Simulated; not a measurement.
# Electrostatic potential of O/Mg(0001)

A slab of O/Mg(0001) between vacuum on both sides (PBE, 6 × 6 k-points in the plane). The curve is the electrostatic potential energy of an electron, averaged over planes parallel to the surface; zero is the Fermi level.

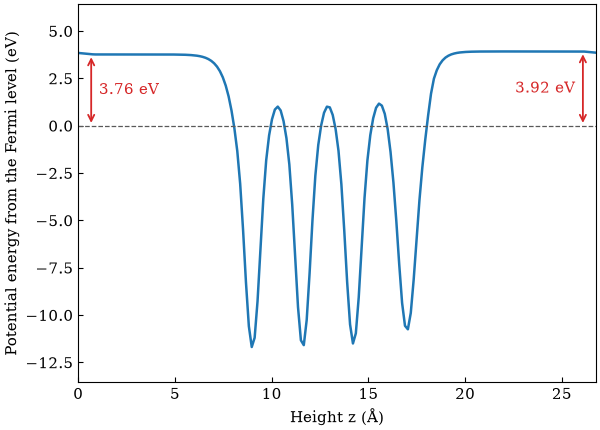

Away from the slab the potential is flat, and its height above the Fermi level is the work function: 3.92 eV on the upper face and 3.76 eV on the lower one. The difference of 0.16 eV is the step that the slab's dipole makes between its two sides. There is one O atom to 35.7 Å² of surface. O sits on the upper face alone, in fcc hollows; whether it would rather sit elsewhere isn't told here. The lower face is bare. Near the atoms the curve depends on how their cores are smoothed; only its flat parts count here. With so few layers the work function can still change by about a tenth of an eV as the slab grows.

Unless a measurement is named, the values are calculated.

The run (relaxation of atoms and DOS, PBE, Mg16O, 17 atoms, k-mesh 6×6×1, cutoff 420 eV) took 3.5 min on 2 threads of Arm Neoverse N1, shared host.
